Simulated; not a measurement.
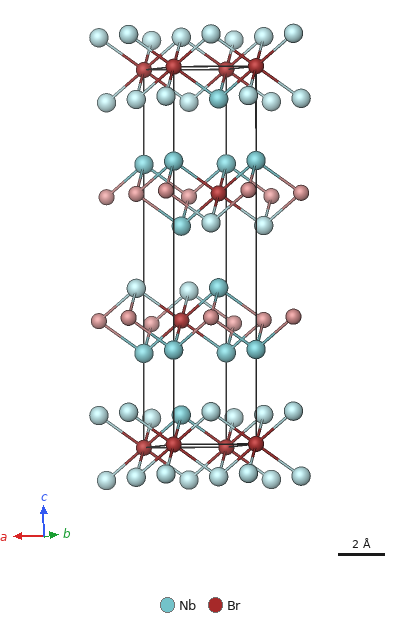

Fig. 1: The input geometry (ball-and-stick view of the cell 3 times as large as that of the calculation, set on its symmetry axes, seen at an oblique angle; neighbours outside the cell are drawn fainter). Near neighbours in the crystal (not all of them lie inside the picture): Nb has 3 Br at 2.52 Å; Br has 6 Nb at 2.52 Å.

Run report: Nb2Br, single-point calculation

The run: single-point calculation of Nb2Br (R-3m, 3 atoms in the cell). Method and program: DFT PBE, scalar-relativistic, plane waves, PAW, spin-polarised.

The structure was made by swapping elements on the sites of another compound; it need not be a known phase. It belongs to a series of runs on one base structure; here: anti-cadmium chloride type (R-3m, No. 166). Figures and captions count atoms from 1; the log counts them from 0 in places.

### Input
```yaml
crystal:
  lattice:
    - [1.8240391981, 1.053109522, 5.509064991]
    - [-1.8240391981, 1.053109522, 5.509064991]
    - [0.0, -2.1062190441, 5.509064991]
  atoms:
    - { symbol: Nb, position: [0.75, 0.75, 0.75] }
    - { symbol: Nb, position: [0.25, 0.25, 0.25] }
    - { symbol: Br, position: [0.0, 0.0, 0.0] }
basis:
  ecutwfc: 420
kpoints:
  mp_grid: { grid: [6, 6, 6] }
hamiltonian:
  xc: pbe
scf:
  occupations: { method: gaussian, width: 0.1 }
  lower_state_search: "off"
output:
  forces: true
  stress: true
  eigenvalues: true
  populations: true
magnetization:
  spin_polarized: true
```

Launch command:
```bash
dft run input.yaml --threads 1 --pin off --max-ram 2560MiB --backend cpu --events-out ev --progress --plain --runs-dir out
```

### What the program printed
```
basis.fft_grid_basis auto: the FFT boxes are laid along the combinations [[1, 0, -1], [0, 1, -1], [0, 0, 1]] of the cell's own vectors, 3.648, 3.648 and 5.898 Å long. The dense box has 25×25×40 points. Along the cell's own vectors, as sized, it would have 40×40×40, 2.56 times as many. Of the 12 symmetry operations that the crystal satisfies within crystal.symmetry.tolerance (time reversal apart; of a slab, those that keep its plane) the dense box along the cell's own vectors carries 12, and the one as laid loses 8 of those. basis.fft_grid_basis: typed keeps the cell's own vectors: state it where this run's energies or levels are differenced outside the engine with another run's, or held beside a run that keeps those vectors.
band count auto-derived: 24 (N_el = 33.0; filled up to band 17; 21 by the electrons, moments and atoms)
Engine: dft, x86_64-unknown-linux-gnu
Pseudopotentials: kind: paw
Pseudopotential: Nb, paw, valence charge 13, recommended cutoff 420 eV (normal), Nb.paw
Pseudopotential: Br, paw, valence charge 7, recommended cutoff 420 eV (normal), Br.paw
Functional definition: PBE
  parameter kappa = 0.804
  parameter beta = 0.06672455060314922
  exchange = pbe_x(kappa = kappa, mu = beta*pi^2/3)
  correlation = pbe_c(beta = beta)
Crystal: 3 atoms, lattice volume = 63.495 Å³
Basis set: ecut = 420 eV, 1213 PW (Γ), FFT grids on a1−a3, a2−a3, a3, exchange–correlation on 50×50×80 points (8 copies of the dense FFT grid, shifted against one another)
Bands: 24, of which v1, the nominal top of the filled ones, is band 17 counted from 1 (16 counted from 0)
Symmetry: 12 space group operations
Space group: R-3m (ITA 166), of the structure as read, at distance tolerance 4.0e-5 Å
k-points: 32 of 216
Non-local potential: Nb, projectors of the file, l = 0: 3, l = 1: 2, l = 2: 2, l = 3: 1
Non-local potential: Br, projectors of the file, l = 0: 2, l = 1: 2, l = 2: 2
PAW form: soft (Blöchl's): semilocal exchange-correlation on the pseudo side does not see the compensation charge
PAW one-centre angular grid: Nb, 590 points (default); XC on 64 Gauss nodes
PAW one-centre angular grid: Br, 110 points (default); XC on 64 Gauss nodes
Initial density: superposition of atomic densities (chi_scale 0.1, normalization cell, long waves kept (reshape's long-wave potential 0.03 eV rms))
Initial wavefunctions: pseudopotential atomic-orbital guess
Functional: x = pbe(κ = 0.804, μ = 0.2195149727645171), c = pbe(β = 0.06672455060314922)
SCF iter   1: F=—  HF=-11886.477467 eV  |F-HF|=—  |Δ(HF+E_count)|=         —  Δρ=2.94e-2 (↑2.94e-2 ↓2.94e-2)  dr2=8.60e0  dr2_m=0.00e0  M=0.000 μB ∫|m|=0.000 μB  β_m=0.30  ethr=3.10e-3  ⟨swp⟩=6.0  Hψ=3698  notcnv=0
preconditioner: auto → Kerker (q_TF=auto, 2.446 Å⁻¹)  [metal: Δε(μ)=0.008 eV  Ē_g=7.417 eV  σ=0.100 eV  W_gap=0.04  n_scr=16 (ndim 8)  ℏωp=19.2 eV  f_vac=0.000  D(μ)=4.26/eV (n_scr^D=42)]
spin=Collinear: Kerker preconditioning applied to the charge; magnetization (m = ρ↑ − ρ↓) channel mixes plain (no charge-response kernel on spin).
SCF iter   2: F=—  HF=-11885.651894 eV  |F-HF|=—  |Δ(HF+E_count)|=   8.26e-1  Δρ=2.20e-2 (↑2.20e-2 ↓2.20e-2)  dr2=5.17e0  dr2_m=0.00e0  M=0.000 μB ∫|m|=0.000 μB  β_m=0.65  ethr=3.10e-3  ⟨swp⟩=2.0  Hψ=1175  notcnv=0  defer=47
SCF iter   3: F=—  HF=-11880.774693 eV  |F-HF|=—  |Δ(HF+E_count)|=    4.88e0  Δρ=6.31e-2 (↑6.31e-2 ↓5.37e-2)  dr2=2.01e-1  dr2_m=1.94e0  M=4.939 μB ∫|m|=4.940 μB  ethr=3.10e-3  ⟨swp⟩=3.1  Hψ=1363  notcnv=0  defer=47
Mixer restart at iter 3: flushing history
SCF iter   4: F=—  HF=-11883.488257 eV  |F-HF|=—  |Δ(HF+E_count)|=         —  Δρ=3.00e-2 (↑2.73e-2 ↓3.00e-2)  dr2=8.15e-2  dr2_m=4.57e-1  M=2.403 μB ∫|m|=2.428 μB  β_m=0.65  ethr=6.10e-4  ⟨swp⟩=4.8  Hψ=4533  notcnv=0  defer=40
SCF iter   5: F=—  HF=-11883.945454 eV  |F-HF|=—  |Δ(HF+E_count)|=   4.57e-1  Δρ=2.22e-2 (↑2.22e-2 ↓2.11e-2)  dr2=5.14e-2  dr2_m=2.69e-1  M=1.429 μB ∫|m|=1.470 μB  β_m=0.59  ethr=2.47e-4  ⟨swp⟩=2.5  Hψ=2614  notcnv=0  defer=57
SCF iter   6: F=—  HF=-11884.333883 eV  |F-HF|=—  |Δ(HF+E_count)|=   3.88e-1  Δρ=6.46e-3 (↑5.59e-3 ↓6.46e-3)  dr2=6.92e-3  dr2_m=1.97e-2  M=0.400 μB ∫|m|=0.432 μB  β_m=0.77  ethr=1.56e-4  ⟨swp⟩=2.5  Hψ=2958  notcnv=0  defer=57
SCF iter   7: F=—  HF=-11884.366673 eV  |F-HF|=—  |Δ(HF+E_count)|=   3.28e-2  Δρ=1.47e-3 (↑1.06e-3 ↓1.47e-3)  dr2=6.48e-4  dr2_m=8.21e-4  M=0.031 μB ∫|m|=0.064 μB  β_m=0.88  ethr=2.10e-5  ⟨swp⟩=2.0  Hψ=3118  notcnv=0  defer=51
Mixer restart at iter 7: flushing history
SCF iter   8: F=—  HF=-11884.368806 eV  |F-HF|=—  |Δ(HF+E_count)|=         —  Δρ=1.35e-4 (↑1.35e-4 ↓1.35e-4)  dr2=5.36e-5  dr2_m=0.00e0  M=0.000 μB ∫|m|=0.000 μB  β_m=0.88  ethr=1.96e-6  ⟨swp⟩=5.2  Hψ=2469  notcnv=0  defer=11
SCF iter   9: F=—  HF=-11884.368800 eV  |F-HF|=—  |Δ(HF+E_count)|=   5.97e-6  Δρ=5.53e-5 (↑5.53e-5 ↓5.53e-5)  dr2=1.12e-5  dr2_m=0.00e0  M=0.000 μB ∫|m|=0.000 μB  β_m=0.94  ethr=1.62e-7  ⟨swp⟩=1.2  Hψ=1083  notcnv=0  defer=11
SCF iter  10: F=—  HF=-11884.368798 eV  |F-HF|=—  |Δ(HF+E_count)|=   1.35e-6  Δρ=2.01e-5 (↑2.01e-5 ↓2.01e-5)  dr2=1.78e-6  dr2_m=0.00e0  M=0.000 μB ∫|m|=0.000 μB  β_m=0.97  ethr=3.40e-8  ⟨swp⟩=1.2  Hψ=778  notcnv=0  defer=11
SCF iter  11: F=-11884.368798 eV  HF=-11884.368798 eV  |F-HF|=4.76e-8  |Δ(HF+E_count)|=   2.91e-7  Δρ=4.50e-6 (↑4.50e-6 ↓4.50e-6)  dr2=9.90e-8  dr2_m=0.00e0  M=0.000 μB ∫|m|=0.000 μB  ethr=3.03e-10  ⟨swp⟩=8.2  Hψ=3417  notcnv=0
SCF 1 converged in 11 iterations: F = -11884.368798 eV  dr2 = 9.90e-8
  greatest PAW one-centre occupation: 0.998 electrons in one spin orbital (limit 2), on the Nb atom at site 1 (counted from 0), in its partial waves of l = 0
```

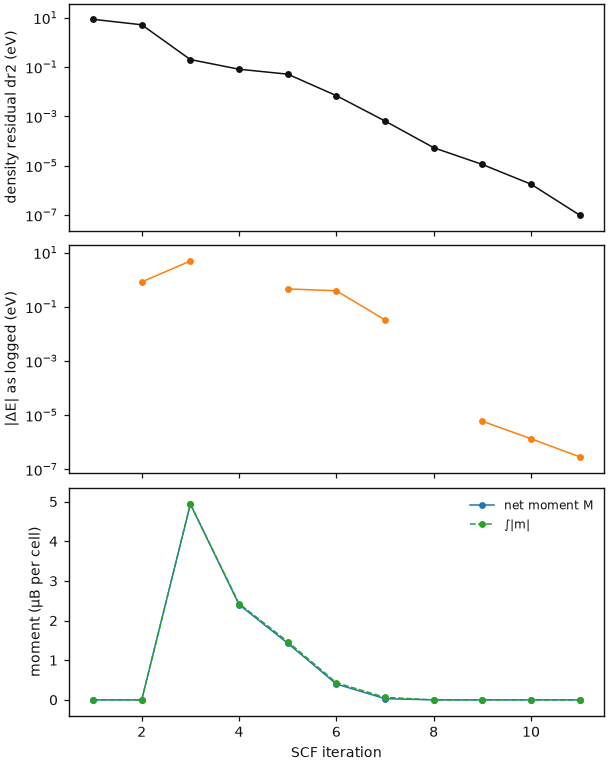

Fig. 2: Convergence of the self-consistent field: density residual dr2, size of the energy change and magnetic moment against the SCF iteration. The residual falls at every step. The net moment starts and ends at 0.0 μB per cell, with excursions between 0.0 and 4.9 on the way, and ∫|m| falls to zero.

```
SCF converged after 11 iterations
Magnetization: 0.0000 μB (16.5000 up, 16.5000 down)
Absolute magnetization: 0.0000 μB (∫|ρ↑−ρ↓|)
Spin contamination: 0.0000 ħ² per cell (⟨S²⟩ above its minimum at these occupations)
Per-site moments (μB) at R_I (Å): [(0.0, 1.038076635380134), (0.0, 1.0380766353801347), (0.0, 1.038076635380134)]
Free energy (F): -11884.368798 eV
Harris-Foulkes:  -11884.368798 eV  (|F-HF|=4.76e-8)
Internal energy: -11884.352775 eV  (E = F + TS)
E sigma→0 (E₀):  -11884.360786 eV
Entropy (-TS):   -0.016023 eV (-5.341 meV/atom)
Fermi energy:    13.827241 eV
--- Per-component energies (eV) ---
  E_band       = -245.141767
  E_kinetic    = 920.585047
  E_local      = -2026.918901  (includes V_loc(G=0)·N_el)
  E_nonlocal   = 313.505196
  E_hartree    = 650.510345
  E_xc         = -612.639254
  E_vxc        = -526.131665  (∫ρ·V_xc dr)
  E_paw        = -8394.726926  (= ΣΔE_a)
  E_vpaw       = -227.205090  (= ΣTr[D̂ρ^β])
  E_aug_tail   = 0.000014  (compensation charges beyond the density's cutoff)
  E_ewald      = -2734.668295
  E_smearing   = -0.016023  (= −TS)
  E_closure    = 0.000000  (closes the sum)
  Σ components = -11884.368798   (vs F -11884.368798, Δ=0.00e0)
--- Forces (eV/Å), atoms counted from 1 ---
  atom   1  Nb    -0.00000000    -0.00000000     1.58982063
  atom   2  Nb     0.00000000     0.00000000    -1.58982063
  atom   3  Br     0.00000000     0.00000000     0.00000000
  max |Σ_I F_I| component: 2.31e-18 eV/Å
--- Stress (GPa, compression-positive) ---
       -1.291325       0.000000      -0.000000
        0.000000      -1.291325       0.000000
       -0.000000       0.000000      -8.042391
  P = ⅓ Tr σ = -3.5417 GPa (-35.417 kbar)
--- Band table (eV; the first three rows and the last of 64) ---
  k-point 0 ↑: bands = ["-41.7114", "-41.6792", "-17.9504", "-17.8012", "-17.8012", "-17.7603", "-17.7603", "-17.6052", "-5.5556", "5.3698", "6.4510", "6.4510", "10.7550", "12.1783", "12.1783", "12.7991", "13.3581", "13.3581", "14.3730", "14.9452", "14.9452", "16.6248", "16.8048", "16.8048"]
  k-point 1 ↑: bands = ["-41.7064", "-41.6785", "-17.9286", "-17.8401", "-17.8096", "-17.7984", "-17.7707", "-17.6193", "-5.4597", "5.5962", "5.9056", "6.4092", "11.2307", "11.7662", "12.5245", "12.8302", "13.1766", "13.5400", "14.5123", "14.9907", "15.1965", "16.2419", "16.9973", "18.5142"]
  k-point 2 ↑: bands = ["-41.6949", "-41.6787", "-17.9516", "-17.8974", "-17.8263", "-17.8111", "-17.7918", "-17.6617", "-5.2748", "5.1450", "6.0073", "6.3156", "11.0143", "11.7360", "12.8413", "13.3148", "13.8277", "14.2162", "14.3634", "14.9362", "16.0110", "16.9048", "17.3187", "17.9444"]
  k-point 31 ↓: bands = ["-41.6986", "-41.6921", "-17.8408", "-17.7812", "-17.7812", "-17.7804", "-17.7804", "-17.7212", "-5.5215", "5.1928", "6.4925", "6.4925", "11.8680", "12.3280", "12.5440", "12.5440", "13.1238", "13.1238", "14.0494", "14.0494", "14.4372", "14.6366", "17.2910", "17.2910"]
--- Löwdin populations: 3 sites ---
  site symbol       q [e]    m [muB]
     0     Nb     13.1636     0.0000
     1     Nb     13.1636     0.0000
     2     Br      6.3285     0.0000
  spilling = 0.010430 (of n_electrons = 33.000000)
```

### File populations.tsv
```
# site	symbol	l	j	q_up	q_dn
# orbitals = lowdin
# n_electrons = 33.000000
# spilling = 0.010430
0	Nb	0_4S	-	0.981746	0.981746
0	Nb	0_5S	-	0.329909	0.329909
0	Nb	1_4P	-	2.995865	2.995865
0	Nb	2_4D	-	2.274302	2.274302
1	Nb	0_4S	-	0.981746	0.981746
1	Nb	0_5S	-	0.329909	0.329909
1	Nb	1_4P	-	2.995865	2.995865
1	Nb	2_4D	-	2.274302	2.274302
2	Br	0_4S	-	0.801677	0.801677
2	Br	1_4P	-	2.362587	2.362587
```

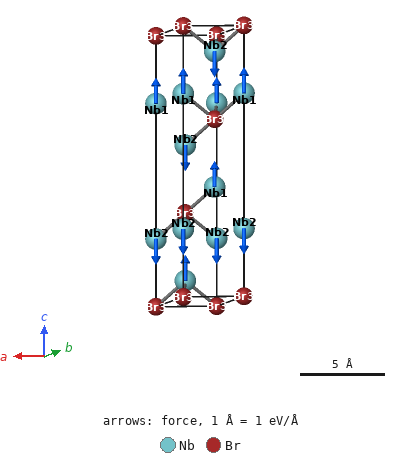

Fig. 3: Forces on the atoms as blue arrows (ball-and-stick view of the cell 3 times as large as that of the calculation, set on its symmetry axes, seen at an oblique angle; atoms are numbered from 1 in the order of the input). The largest act on Nb1, Nb2 (1.59 eV/Å). The geometry is not a stationary point of this energy.

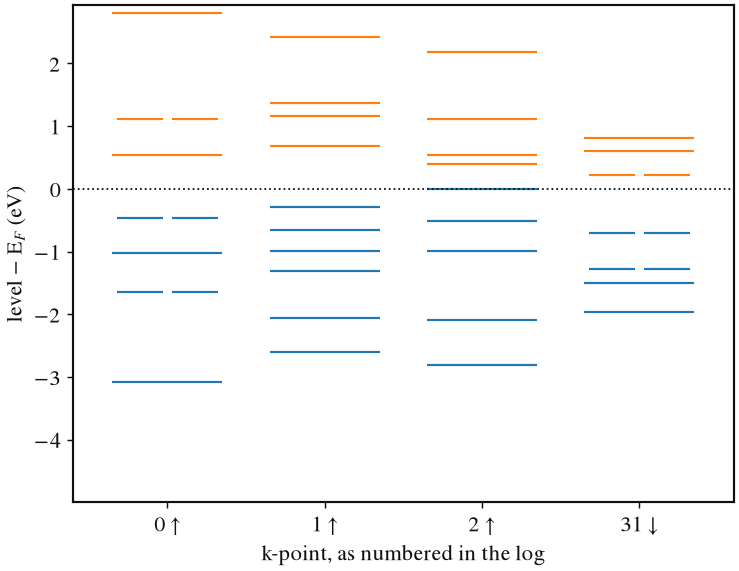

Fig. 4: Kohn–Sham levels near the Fermi level (dotted) at the few k-points that the log prints; levels within 0.02 eV of each other stand side by side. The system is metallic on the full mesh.

### Results in brief

```json
{"quantity": "outcome", "value": "converged"}
{"quantity": "space group (tolerance 0.01 Å)", "value": "R-3m (166)"}
{"quantity": "electrons treated", "value": "33"}
{"quantity": "free energy", "value": "−11884.3688 eV"}
{"quantity": "Fermi energy", "value": "13.827 eV"}
{"quantity": "gap on the k-point mesh", "value": "none (metallic)"}
{"quantity": "net moment of the cell", "value": "0.00 μB"}
{"quantity": "integrated absolute moment", "value": "0.00 μB"}
{"quantity": "pressure", "value": "−3.54 GPa"}
{"quantity": "largest force (length of the vector)", "value": "1.590 eV/Å"}
{"quantity": "hardware", "value": "1 thread of Intel Xeon (Sapphire Rapids), 176 GiB of memory available, shared host"}
{"quantity": "wall time", "value": "6.9 s"}
{"quantity": "peak memory", "value": "0.4 GiB"}
```

### Remarks

The program warns: spin is on but no starting moments are given; the state was not tested for a lower one.
